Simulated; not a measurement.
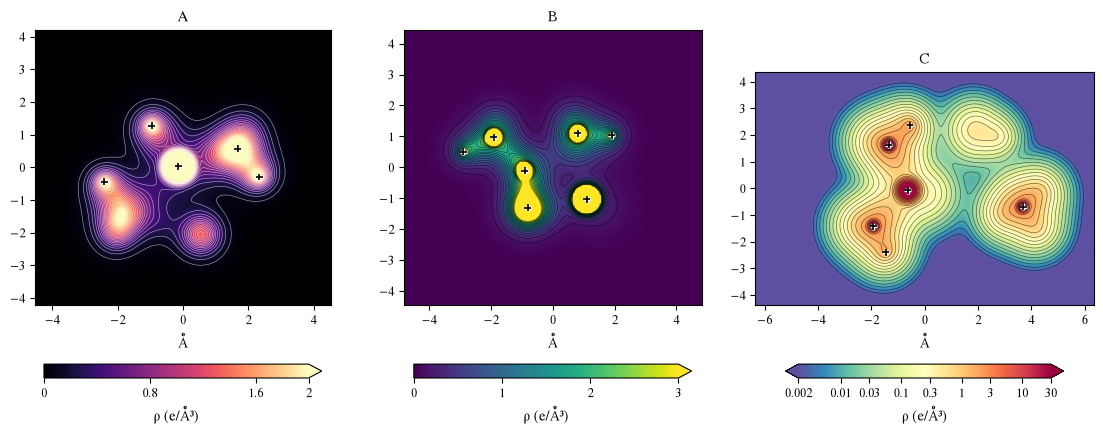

The electron density of 3 systems, each on a plane through atoms (crosses mark nuclei in the plane).

Computed with RKS PBE0-D4/def2-TZVPP.

System 1: C₂H₇FSi···CH₄···H₂O, the plane of atoms Si1, C3 and H13. The product side of a reaction path; geometry: PBE0-D4/def2-TZVP.

```csv
atom,x (Å),y (Å),z (Å)
Si,-0.8491,-0.8666,-0.1257
C,2.6270,1.6491,-0.9997
C,-2.2205,-0.2415,0.9488
C,-1.0707,-2.6272,-0.6697
H,-0.6352,0.0211,-1.2991
H,0.7059,1.0863,1.5537
O,0.3628,1.9810,1.6483
H,2.4685,0.6559,-0.5810
F,0.5290,-0.8008,0.7304
H,3.0740,2.2976,-0.2450
H,1.6724,2.0605,-1.3288
H,3.3011,1.5824,-1.8530
H,-1.9891,0.7672,1.2991
H,-2.3687,-0.8871,1.8182
H,-3.1590,-0.2076,0.3882
H,-1.9676,-2.7229,-1.2882
H,-1.1809,-3.2934,0.1897
H,-0.2172,-2.9678,-1.2602
H,0.9173,2.5139,1.0741
```

System 2: CH₅Si···CH₃···NH₃···HF, the plane of atoms Si1, C5 and H14. A transition-state structure; geometry: PBE0-D4/def2-TZVP.

```xyz
17

Si   -0.7017    0.0588   -0.0819
C     0.4371   -1.1263   -1.5838
H    -1.4953   -1.1006    0.4377
H    -1.4647    0.5160   -1.2874
C    -1.0399    1.5041    1.0864
H     1.5975    0.1865    0.9571
N     0.8815   -0.5175    1.1182
H     0.8495    0.1449   -1.2372
F     1.1340    1.1906   -0.8641
H     1.3964   -1.6409   -1.4570
H     0.3020   -0.8681   -2.6366
H    -0.3442   -1.8530   -1.3503
H    -2.1089    1.7265    1.0134
H    -0.4949    2.3936    0.7646
H    -0.8144    1.3243    2.1420
H     1.2586   -1.4288    0.8853
H     0.6074   -0.5100    2.0939
```

System 3: C₅H₁₂AlN, the plane of atoms C2, Al1 and C6. A transition-state structure; geometry: PBE0-D4/def2-TZVP.

```yaml
atoms:
  - { symbol: Al, position_ang: [-0.8267, 0.4525, -0.0522] }
  - { symbol: C, position_ang: [0.4577, -1.2596, -0.2489] }
  - { symbol: C, position_ang: [-1.3650, 0.9415, -1.8673] }
  - { symbol: C, position_ang: [-2.0712, 0.0318, 1.3962] }
  - { symbol: N, position_ang: [0.6609, 1.5131, 0.5650] }
  - { symbol: C, position_ang: [1.3271, 0.5251, 0.4330] }
  - { symbol: C, position_ang: [2.7048, 0.0257, 0.5885] }
  - { symbol: H, position_ang: [0.7652, -1.8643, 0.6026] }
  - { symbol: H, position_ang: [1.1412, -1.3985, -1.0847] }
  - { symbol: H, position_ang: [-0.5083, -1.6777, -0.5802] }
  - { symbol: H, position_ang: [-1.8933, 1.9002, -1.8792] }
  - { symbol: H, position_ang: [-0.5075, 1.0377, -2.5401] }
  - { symbol: H, position_ang: [-2.0420, 0.1990, -2.3029] }
  - { symbol: H, position_ang: [-2.6683, 0.9069, 1.6721] }
  - { symbol: H, position_ang: [-2.7748, -0.7568, 1.1092] }
  - { symbol: H, position_ang: [-1.5538, -0.3035, 2.3001] }
  - { symbol: H, position_ang: [3.3140, 0.8507, 0.9604] }
  - { symbol: H, position_ang: [2.7393, -0.8035, 1.2949] }
  - { symbol: H, position_ang: [3.1005, -0.3202, -0.3664] }
```

### Match each panel to its system.

Panel A is system 2, CH₅Si···CH₃···NH₃···HF: the plane holds Si, H and C. C–Si (1.89 Å): ρ is about 0.96 e/Å³ halfway. Panel B is system 3, C₅H₁₂AlN: the plane holds Al, C, N and H. C–N (1.20 Å): ρ is about 3.3 e/Å³ halfway. Panel C is system 1, C₂H₇FSi···CH₄···H₂O: the plane holds Si, C and H. C–Si (1.85 Å): the density is about 1 e/Å³ at the midpoint.

Run times: 3 timed runs behind this (PBE0-D4/def2-TZVPP; inputs of 17 to 19 atoms) took 2 to 6.5 s of wall time each, on one NVIDIA H100 GPU, with 4 threads of AMD EPYC 7R13. Launch command of the longest: `dft run in.yaml --threads 4 --pin off --events-out ev --progress --plain --max-ram 66560MiB --backend cuda --devices 0, --max-vram 37GiB`. The hosts and some GPUs were shared with other jobs. The program was a development build.
